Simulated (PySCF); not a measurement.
## Run report: CH$_{7}$Cl$_{2}$Ge$_{2}$N, NMR shielding calculation

The run: NMR shielding calculation of CH$_{7}$Cl$_{2}$Ge$_{2}$N. Method and program: GIAO B3LYP/cc-pVDZ NMR shielding, non-relativistic, gas phase (PySCF 2.14.0).

The geometry comes from this level: GFN2-xTB. It belongs to a series of runs on one base structure; here: B3LYP/cc-pVDZ; conv 1e-08. Figures and captions count atoms from 1; the log counts them from 0 in places.

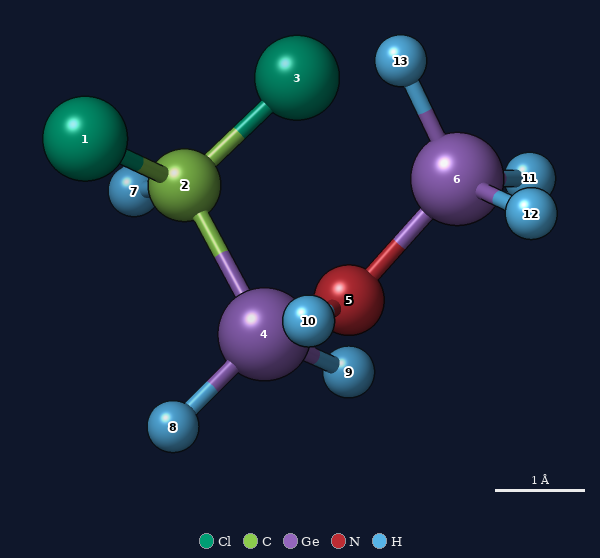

The structure (ball-and-stick view, seen at a tilt; atoms are numbered from 1 in the order of the input). Sticks mark near contacts. Bond lengths as drawn: C–Cl 1.77 Å, C–Ge 2.01 Å, C–H 1.09 Å, Ge–H 1.49 to 1.50 Å, Ge–N 1.80 to 1.83 Å and H–N 1.01 Å.

The input
```
{"job": {"kind": "nmr", "xc": "B3LYP", "basis": "cc-pVDZ", "pop": false, "scf": {"conv": 1e-08}}, "charge": 0, "multiplicity": 1}
Cl     1.978328     1.663954    -0.944906
C      1.749953     0.677267     0.503522
Cl     0.600221     1.449909     1.599055
Ge     0.937201    -1.065091    -0.070623
N     -0.674272    -0.735807    -0.797039
Ge    -2.011561     0.257234    -0.028599
H      2.706358     0.633552     1.018113
H      1.803224    -1.723574    -1.105306
H      0.747737    -1.884444     1.174012
H     -0.687965    -0.707398    -1.805792
H     -2.077903    -0.139619     1.404602
H     -3.252035    -0.159740    -0.764246
H     -1.823676     1.734243    -0.200521
```

The first line tells a small driver script what to run in PySCF; the rest is the geometry in Å.

Command:
```bash
OMP_NUM_THREADS=1 python <driver script> task.json out
```

The program's output
```
final grid: 109376 points
cycle   1  E = -5171.4488091209  dE = -5.431e-01  |g| = 5.844e-01  |ddm| = 6.383e+00
cycle   2  E = -5171.2829693479  dE =  1.658e-01  |g| = 1.009e+00  |ddm| = 2.352e+00
cycle   3  E = -5171.5228058082  dE = -2.398e-01  |g| = 1.162e-01  |ddm| = 1.491e+00
cycle   4  E = -5171.5262942557  dE = -3.488e-03  |g| = 2.079e-02  |ddm| = 2.913e-01
cycle   5  E = -5171.5264087739  dE = -1.145e-04  |g| = 5.456e-03  |ddm| = 7.466e-02
cycle   6  E = -5171.5264175368  dE = -8.763e-06  |g| = 1.113e-03  |ddm| = 1.483e-02
cycle   7  E = -5171.5264178313  dE = -2.945e-07  |g| = 4.362e-04  |ddm| = 3.035e-03
cycle   8  E = -5171.5264178742  dE = -4.296e-08  |g| = 1.518e-04  |ddm| = 8.455e-04
cycle   9  E = -5171.5264178802  dE = -5.985e-09  |g| = 2.018e-05  |ddm| = 2.964e-04
converged SCF energy = -5171.5264178802

GIAO shielding tensors (ppm)
atom      isotropic    diamagn.    paramagn.     s11        s22        s33       span
  0 Cl     769.560    1146.865    -377.305    495.858    770.425   1042.396    546.539
  1 C      116.916     246.259    -129.343     79.067    133.779    137.902     58.835
  2 Cl     758.628    1148.263    -389.635    507.660    782.138    986.085    478.425
  3 Ge    1595.126    2754.671   -1159.545   1505.920   1611.197   1668.261    162.340
  4 N      277.899     306.844     -28.945    259.666    276.990    297.041     37.376
  5 Ge    1649.811    2754.119   -1104.308   1557.509   1611.955   1779.969    222.460
  6 H       26.373      29.640      -3.267     21.372     26.097     31.651     10.280
  7 H       27.067      29.128      -2.061     20.360     21.388     39.453     19.093
  8 H       27.149      29.656      -2.507     20.471     21.687     39.289     18.817
  9 H       32.435      30.110       2.325     22.103     29.140     46.063     23.961
 10 H       27.355      29.858      -2.503     20.637     23.916     37.511     16.874
 11 H       27.266      28.524      -1.257     19.546     22.146     40.106     20.560
 12 H       26.824      29.492      -2.668     18.888     24.262     37.322     18.434
```

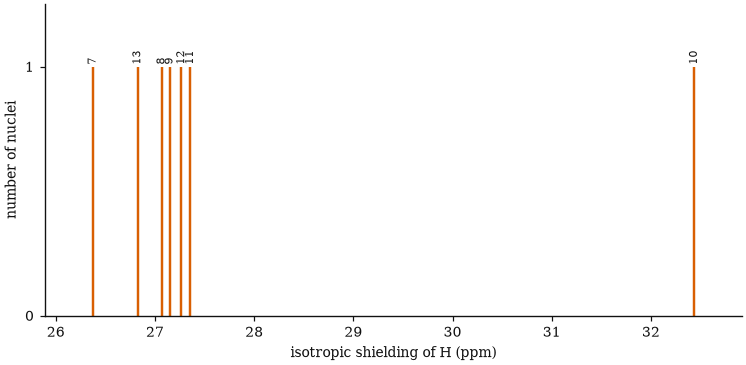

Isotropic shieldings of the hydrogen nuclei in this fixed geometry, labelled by atom number; shielding grows to the right, so chemical shift grows to the left. The least shielded is H7 (26.4 ppm), the most shielded H10 (32.4 ppm).

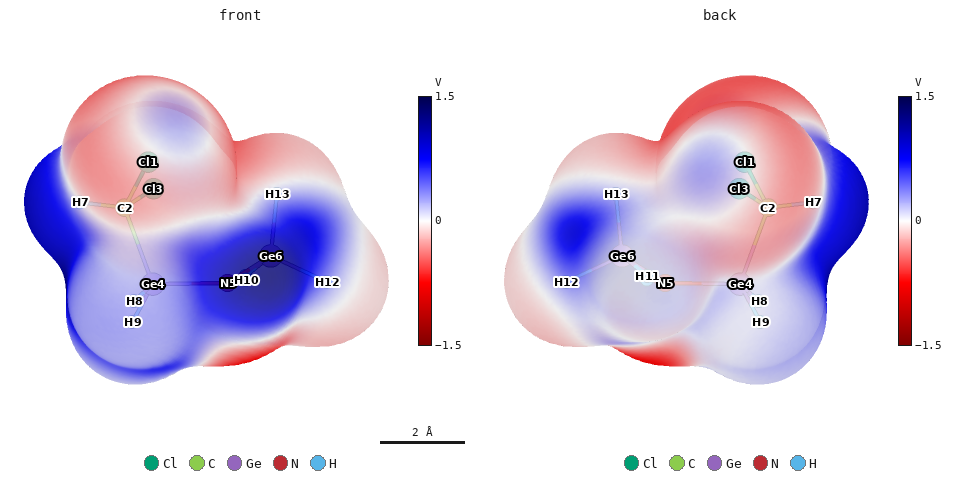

The electrostatic potential painted on the density surface at 0.001 e/bohr³, seen at a tilt and from behind; red is negative and blue positive. A positive charge is drawn to the negative regions and a negative charge to the positive ones. Its dipole moment is 1.33 D.

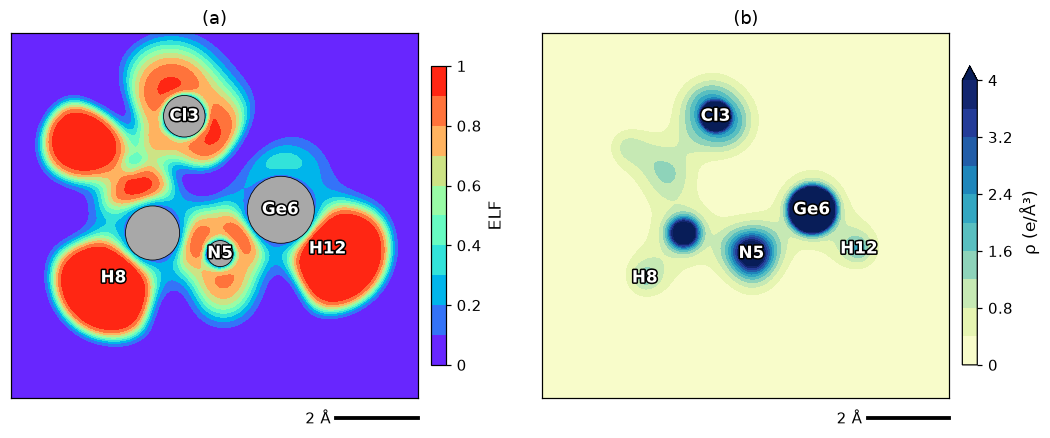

(a) ELF; (b) total electron density on the plane of atoms N5, Ge6 and H12. Grey discs, where drawn, cover atomic cores. Atoms in the plane: Cl, N, Ge and H. Ge–H (1.50 Å): ρ is about 1.1 e/Å³ halfway, with its minimum of 0.93 e/Å³ about 0.9 Å from Ge; the ELF climbs to about 1 towards the hydrogen, as it does in any bond to H.

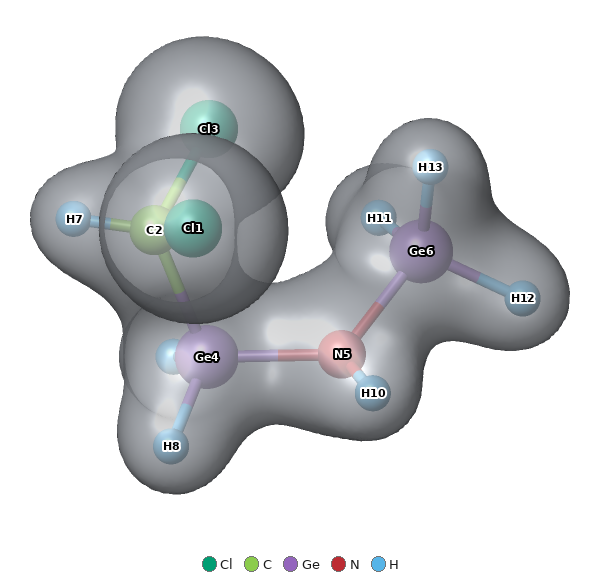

Isosurface of the total electron density at 0.2 e/Å³ (grey), seen at a tilt. At this value the surface is in one piece. On the grid the lowest density along these lines, outside the cores, is 1.3 e/Å³ (C–Cl, 1.77 Å), 0.97 e/Å³ (Ge–N, 1.80 Å), 0.79 e/Å³ (C–Ge, 2.01 Å) and 2.2 e/Å³ (N–H, 1.01 Å).

Results in brief

| quantity | value |
| --- | --- |
| outcome | converged |
| total energy | −5171.526418 hartree |
| HOMO | −6.75 eV |
| LUMO | −0.17 eV |
| dipole moment | 1.33 D |
| isotropic shielding, Cl | 758.6 to 769.6 ppm |
| isotropic shielding, C | 116.9 ppm |
| isotropic shielding, Ge | 1595.1 to 1649.8 ppm |
| isotropic shielding, N | 277.9 ppm |
| isotropic shielding, H | 26.4 to 32.4 ppm |
| hardware | 1 CPU thread, shared host |
| wall time | 23 s |
| peak memory | 0.83 GiB |

Notes

Settings chosen away from the usual ones: B3LYP/cc-pVDZ; conv 1e-08. Spin–orbit coupling is left out, which matters for the heavy atoms.

Hardware used: one thread of AMD EPYC 9R14. The machine was shared with other jobs.
